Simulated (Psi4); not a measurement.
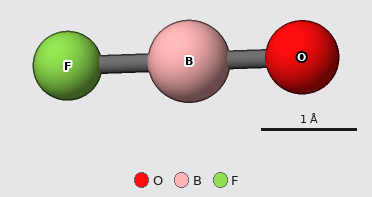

*The structure as given in the input (ball-and-stick view, seen at a tilt).*

# Run report: BOF, excited-state calculation

BOF, computed with TDA (B3LYP)/aug-cc-pVDZ, RKS (Psi4 1.11).

The geometry was optimised with B3LYP/aug-cc-pVDZ.

Input (run.py)
```python
import psi4

psi4.set_memory(1600000000)
psi4.set_num_threads(1)
psi4.core.set_output_file('bfo.out', False)

molecule = psi4.geometry("""
0 1
O     -1.01861151     0.28107030     2.19612632
B     -0.20169803    -0.00753812     0.07733704
F      0.67509332    -0.31729258    -2.19669135
units au
""")

psi4.set_options({
    'basis': 'aug-cc-pVDZ',
    'reference': 'rks',
    'save_jk': True,
})

from psi4.driver.procrouting.response.scf_response import tdscf_excitations
e_tot, wfn = psi4.energy('b3lyp', molecule=molecule, return_wfn=True)
states = tdscf_excitations(wfn, states=4, tda=True)
for k, s in enumerate(states, 1):
    print(f"root {k}: {s['EXCITATION ENERGY'] * 27.211386:.4f} eV  f = {s['OSCILLATOR STRENGTH (LEN)']:.4f}  {s['SYMMETRY']}")
print(f'total energy {e_tot:.8f} hartree = {e_tot * 27.211386:.5f} eV')
for k, v in sorted(psi4.core.scalar_variables().items()):
    print(f'{k:45s} {v:18.10f}')
```

Launched with:
```bash
python run.py
```

Log
```
=> Loading Basis Set <=

    Name: AUG-CC-PVDZ
    Role: ORBITAL
    Keyword: BASIS

         ---------------------------------------------------------
                                   SCF
                              RKS Reference
                        1 Threads,   1525 MiB Core
         ---------------------------------------------------------

  ==> Geometry <==

    Molecular point group: c1
    Full point group: C_inf_v

    Geometry (in Bohr), charge = 0, multiplicity = 1:

       Center              X                  Y                   Z               Mass
    ------------   -----------------  -----------------  -----------------  -----------------
         O           -0.000008830585    -0.000003228167     2.507806274705    15.994914619570
         B           -0.000008830585    -0.000003228167     0.218721202685    11.009305360000
         F            0.000012551742     0.000004588498    -2.238088927327    18.998403162730

  Running in c1 symmetry.

  Rotational constants: A = ************  B =      0.30670  C =      0.30670 [cm^-1]
  Rotational constants: A = ************  B =   9194.54206  C =   9194.54205 [MHz]
  Nuclear repulsion =   50.961669210134133

  Charge       = 0
  Multiplicity = 1
  Electrons    = 22
  Nalpha       = 11
  Nbeta        = 11

  ==> Algorithm <==

  SCF Algorithm Type is DF.
  DIIS enabled.
  MOM disabled.
  Fractional occupation disabled.
  Guess Type is SAD.
  Energy threshold   = 1.00e-06
  Density threshold  = 1.00e-06
  Integral threshold = 1.00e-12

  ==> Primary Basis <==

  Basis Set: AUG-CC-PVDZ
    Blend: AUG-CC-PVDZ
    Number of shells: 27
    Number of basis functions: 69
    Number of Cartesian functions: 75
    Spherical Harmonics?: true
    Max angular momentum: 2

  ==> DFT Potential <==

   => LibXC <=

    Version 7.1.2

   => Composite Functional: B3LYP <=

    B3LYP Hyb-GGA Exchange-Correlation Functional

    Deriv               =              1
    GGA                 =           TRUE
    Meta                =          FALSE

    Exchange Hybrid     =           TRUE
    MP2 Hybrid          =          FALSE

   => Exchange Functionals <=

    0.0800   Slater exchange
    0.7200         Becke 88

   => Exact (HF) Exchange <=

    0.2000               HF

   => Correlation Functionals <=

    0.1900   Vosko, Wilk & Nusair (VWN5_RPA)
    0.8100   Lee, Yang & Parr

   => LibXC Density Thresholds  <==

    XC_HYB_GGA_XC_B3LYP:  1.00E-15

   => Molecular Quadrature <=

    Radial Scheme          =       TREUTLER
    Pruning Scheme         =           NONE
    Nuclear Scheme         =       TREUTLER

    Blocking Scheme        =         OCTREE
    BS radius alpha        =              1
    Pruning alpha          =              1
    Radial Points          =             75
    Spherical Points       =            302
    Total Points           =          66575
    Total Blocks           =            563
    Max Points             =            256
    Max Functions          =             69
    Weights Tolerance      =       1.00E-15

   => Loading Basis Set <=

    Name: (AUG-CC-PVDZ AUX)
    Role: JKFIT
    Keyword: DF_BASIS_SCF

  ==> Integral Setup <==

  DFHelper Memory: AOs need 0.010 GiB; user supplied 0.993 GiB.
  SCF_SUBTYPE=INCORE selected. In-core MEM_DF algorithm will be used.
  Using in-core AOs.

  ==> MemDFJK: Density-Fitted J/K Matrices <==

    J tasked:                   Yes
    K tasked:                   Yes
    wK tasked:                   No
    Memory [MiB]:              1016
    Algorithm:                 Core
    Schwarz Cutoff:           1E-12
    Mask sparsity (%):       0.0000
    Fitting Condition:        1E-10

   => Auxiliary Basis Set <=

  Basis Set: (AUG-CC-PVDZ AUX)
    Blend: AUG-CC-PVDZ-JKFIT
    Number of shells: 84
    Number of basis functions: 258
    Number of Cartesian functions: 303
    Spherical Harmonics?: true
    Max angular momentum: 3

  Cached 100.0% of DFT collocation blocks in 0.125 [GiB].

  Minimum eigenvalue in the overlap matrix is 3.8141994232E-04.
  Reciprocal condition number of the overlap matrix is 7.4964270337E-05.
    Using symmetric orthogonalization.

  ==> Pre-Iterations <==

  SCF Guess: Superposition of Atomic Densities via on-the-fly atomic UHF (no occupation information).

   -------------------------
    Irrep   Nso     Nmo
   -------------------------
     A         69      69
   -------------------------
    Total      69      69
   -------------------------

  ==> Iterations <==

                           Total Energy        Delta E     RMS |[F,P]|

   @DF-RKS iter SAD:  -199.36910522856070   -1.99369e+02   0.00000e+00
   @DF-RKS iter   1:  -199.77162746785092   -4.02522e-01   1.19532e-02 ADIIS/DIIS
   @DF-RKS iter   2:  -198.50834775163645    1.26328e+00   2.64206e-02 ADIIS/DIIS
   @DF-RKS iter   3:  -200.00961913771741   -1.50127e+00   3.44371e-03 ADIIS/DIIS
   @DF-RKS iter   4:  -200.02347581752855   -1.38567e-02   1.94113e-03 ADIIS/DIIS
   @DF-RKS iter   5:  -200.02887080572575   -5.39499e-03   2.68649e-04 ADIIS/DIIS
   @DF-RKS iter   6:  -200.02901384011059   -1.43034e-04   6.86839e-05 DIIS
   @DF-RKS iter   7:  -200.02902283080783   -8.99070e-06   9.00379e-06 DIIS
   @DF-RKS iter   8:  -200.02902297234749   -1.41540e-07   1.25618e-06 DIIS
   @DF-RKS iter   9:  -200.02902297531995   -2.97246e-09   7.33860e-08 DIIS
  Energy and wave function converged.

  ==> Post-Iterations <==

   Electrons on quadrature grid:
      Ntotal   =   22.0000031004 ; deviation = 3.100e-06

    Orbital Energies [Eh]
    ---------------------

    Doubly Occupied:

       1A    -24.799083     2A    -19.166109     3A     -6.877668
       4A     -1.304294     5A     -1.013883     6A     -0.623997
       7A     -0.536856     8A     -0.536856     9A     -0.443658
      10A     -0.371791    11A     -0.371791

    Virtual:

      12A     -0.044658    13A      0.012715    14A      0.012715
      15A      0.027001    16A      0.055518    17A      0.055518
      18A      0.074274    19A      0.143124    20A      0.149172
      21A      0.149172    22A      0.174843    23A      0.174843
      24A      0.179661    25A      0.194663    26A      0.194663
      27A      0.246829    28A      0.294984    29A      0.399073
      30A      0.399073    31A      0.414799    32A      0.414799
      33A      0.443699    34A      0.538375    35A      0.683483
      36A      0.769974    37A      0.769974    38A      0.811195
      39A      0.891575    40A      0.891575    41A      0.912161
      42A      0.912161    43A      1.084841    44A      1.186011
      45A      1.186011    46A      1.215889    47A      1.215889
      48A      1.298213    49A      1.298213    50A      1.452548
      51A      1.452548    52A      1.476898    53A      1.648978
      54A      1.987433    55A      2.033853    56A      2.033853
      57A      2.068271    58A      2.818580    59A      3.223820
      60A      3.223823    61A      3.279371    62A      3.279371
      63A      3.583696    64A      3.999199    65A      4.359704
      66A      4.359729    67A      4.525206    68A      4.525206
      69A      4.724151

    Final Occupation by Irrep:
              A
    DOCC [    11 ]
    NA   [    11 ]
    NB   [    11 ]

  @DF-RKS Final Energy:  -200.02902297531995

   => Energetics <=

    Nuclear Repulsion Energy =             50.9616692101341329
    One-Electron Energy =                -376.4682258414812281
    Two-Electron Energy =                 144.1638756394569043
    DFT Exchange-Correlation Energy =     -18.6863419834297453
    Empirical Dispersion Energy =           0.0000000000000000
    VV10 Nonlocal Energy =                  0.0000000000000000
    Total Energy =                       -200.0290229753199469

Computation Completed

Properties will be evaluated at   0.000000,   0.000000,   0.000000 [a0]

Properties computed using the SCF density matrix

 Multipole Moments:

 ------------------------------------------------------------------------------------
     Multipole            Electronic (a.u.)      Nuclear  (a.u.)        Total (a.u.)
 ------------------------------------------------------------------------------------

 L = 1.  Multiply by 2.5417464519 to convert [e a0] to [Debye]
 Dipole X            :         -0.0000021           -0.0000018           -0.0000039
 Dipole Y            :         -0.0000008           -0.0000007           -0.0000014
 Dipole Z            :         -1.8321143            1.0132559           -0.8188585
 Magnitude           :                                                    0.8188585

 ------------------------------------------------------------------------------------

	total time  =          2 seconds =       0.03 minutes

******************************************************************************************
**********                               WARNING                                **********
**********       The names of excited state variables changed between 1.5       **********
**********     and 1.6. For a quick solution, remove the symmetry specifier     **********
**********   from the variable name. For full details, see 'Notes on Psivars'   **********
**********                        in the documentation.                         **********
******************************************************************************************

         ---------------------------------------------------------
                         TDSCF excitation energies
         ---------------------------------------------------------

  ==> Options <==

     Residual threshold  : 1.0000e-04
     Initial guess       : denominators
     Reference           : RHF
     Solver type         : TDA (Davidson)

  ==> Requested Excitations <==

      4 singlet states with A symmetry

  ==> Seeking the lowest 4 singlet states with A symmetry

                         Generalized Davidson Solver

  ==> Options <==

    Max number of iterations        = 60
    Eigenvector tolerance           = 1.0000e-04
    Max number of expansion vectors = 800

  => Iterations <=
                           Max[D[value]]     Max[|R|]   # vectors
  DavidsonSolver iter   1:   3.32138e-01  3.93064e-02     16
  DavidsonSolver iter   2:   1.44884e-03  7.21722e-03     20
  DavidsonSolver iter   3:   4.36113e-05  1.39284e-03     24
  DavidsonSolver iter   4:   1.30598e-06  1.88855e-04     28
  DavidsonSolver iter   5:   3.28657e-08  3.84890e-05     30      Converged

******************************************************************************************
**********                               WARNING                                **********
**********  Length-gauge rotatory strengths are **NOT** gauge-origin invariant  **********
******************************************************************************************

                                    Excitation Energy         Total Energy        Oscillator Strength             Rotatory Strength
     #   Sym: GS->ES (Trans)        au              eV              au          au (length)    au (velocity)    au (length)    au (velocity)
    ---- -------------------- --------------- --------------- --------------- --------------- --------------- --------------- ---------------
     1        A->A (1 A)       0.28287         7.69721        -199.74616       0.0489          0.0190         -0.0000         -0.0000
     2        A->A (1 A)       0.28287         7.69721        -199.74616       0.0489          0.0190          0.0000          0.0000
     3        A->A (1 A)       0.32534         8.85292        -199.70368       0.0000          0.0000          0.0000          0.0000
     4        A->A (1 A)       0.33138         9.01728        -199.69764       0.0000          0.0000          0.0000          0.0000

Contributing excitations
Only contributions with abs(coeff) > 1.00e-01 will be printed:

Excited State    1 (1 A):   0.28287 au   161.08 nm f = 0.0489
  Sums of squares: Xssq =  1.000000e+00
     10a  ->  12a    -0.993376 (98.680%)

Excited State    2 (1 A):   0.28287 au   161.08 nm f = 0.0489
  Sums of squares: Xssq =  1.000000e+00
     11a  ->  12a    -0.993376 (98.680%)

Excited State    3 (1 A):   0.32534 au   140.05 nm f = 0.0000
  Sums of squares: Xssq =  1.000000e+00
     10a  ->  14a    -0.621238 (38.594%)
     10a  ->  16a    -0.334628 (11.198%)
     11a  ->  13a     0.621238 (38.594%)
     11a  ->  17a     0.334628 (11.198%)

Excited State    4 (1 A):   0.33138 au   137.50 nm f = 0.0000
  Sums of squares: Xssq =  1.000000e+00
     10a  ->  14a     0.636716 (40.541%)
     10a  ->  16a     0.302605 ( 9.157%)
     11a  ->  13a     0.636716 (40.541%)
     11a  ->  17a     0.302605 ( 9.157%)

******************************************************************************************
**********                               WARNING                                **********
**********       The names of excited state variables changed between 1.5       **********
**********     and 1.6. For a quick solution, remove the symmetry specifier     **********
**********   from the variable name. For full details, see 'Notes on Psivars'   **********
**********                        in the documentation.                         **********
******************************************************************************************
```

Standard output
```
root 1: 7.6972 eV  f = 0.0489  A
root 2: 7.6972 eV  f = 0.0489  A
root 3: 8.8529 eV  f = 0.0000  A
root 4: 9.0173 eV  f = 0.0000  A
total energy -200.02902298 hartree = -5443.06696 eV
CURRENT ENERGY                                   -200.0290229753
CURRENT REFERENCE ENERGY                         -200.0290229753
DD SOLVATION ENERGY                                 0.0000000000
DFT FUNCTIONAL TOTAL ENERGY                      -200.0290229753
DFT TOTAL ENERGY                                 -200.0290229753
DFT VV10 ENERGY                                     0.0000000000
DFT XC ENERGY                                     -18.6863419834
GRID ELECTRONS ALPHA                               11.0000015502
GRID ELECTRONS BETA                                11.0000015502
GRID ELECTRONS TOTAL                               22.0000031004
NUCLEAR REPULSION ENERGY                           50.9616692101
ONE-ELECTRON ENERGY                              -376.4682258415
PCM POLARIZATION ENERGY                             0.0000000000
PE ENERGY                                           0.0000000000
SCF ITERATION ENERGY                             -200.0290229753
SCF ITERATIONS                                      9.0000000000
SCF TOTAL ENERGY                                 -200.0290229753
TWO-ELECTRON ENERGY                               144.1638756395
XC GRID RADIAL POINTS                              75.0000000000
XC GRID SPHERICAL POINTS                          302.0000000000
XC GRID TOTAL POINTS                            66575.0000000000
```

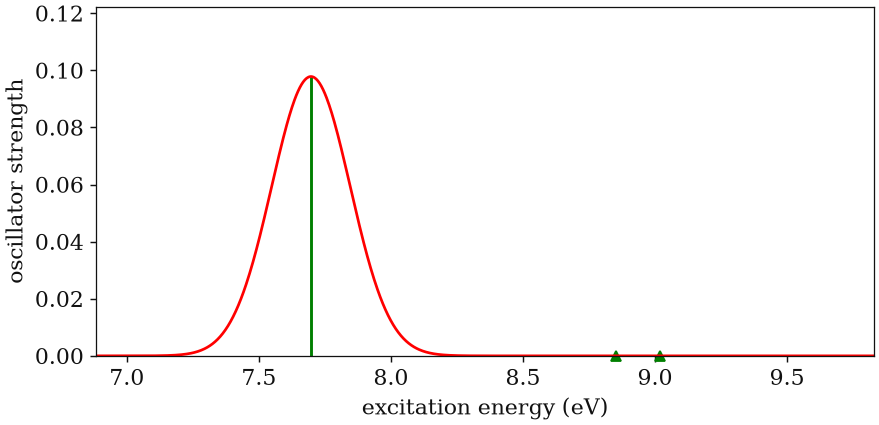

*Computed excitations as sticks (degenerate states added up, dark ones marked on the axis), with a Gaussian envelope of 0.35 eV full width at half maximum, scaled to the tallest.*

Of the 4 states the lowest lies at 7.70 eV (f = 0.049); the strongest line is at 7.70 eV, or 161 nm (f = 0.098, summed over 2 states that lie within 0.004 eV).

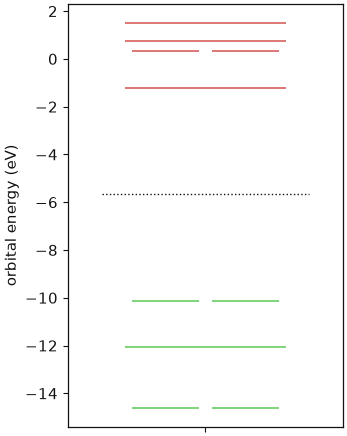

*Orbital energies near the frontier; the dotted line parts filled from empty levels, and levels within 0.02 eV of each other stand side by side.*

Highest filled −10.12 eV, lowest empty −1.22 eV, 8.90 eV apart.

Results in brief

```json
{"quantity": "outcome", "value": "converged"}
{"quantity": "total energy", "value": "−200.029023 hartree"}
{"quantity": "basis functions", "value": "69"}
{"quantity": "HOMO", "value": "−10.12 eV"}
{"quantity": "LUMO", "value": "−1.22 eV"}
{"quantity": "dipole moment", "value": "2.08 D"}
{"quantity": "lowest excitation", "value": "7.70 eV"}
{"quantity": "hardware", "value": "1 thread of Intel Xeon (Granite Rapids), 64 GiB of memory available, shared host"}
{"quantity": "wall time", "value": "4.8 s"}
{"quantity": "peak memory", "value": "0.35 GiB"}
```
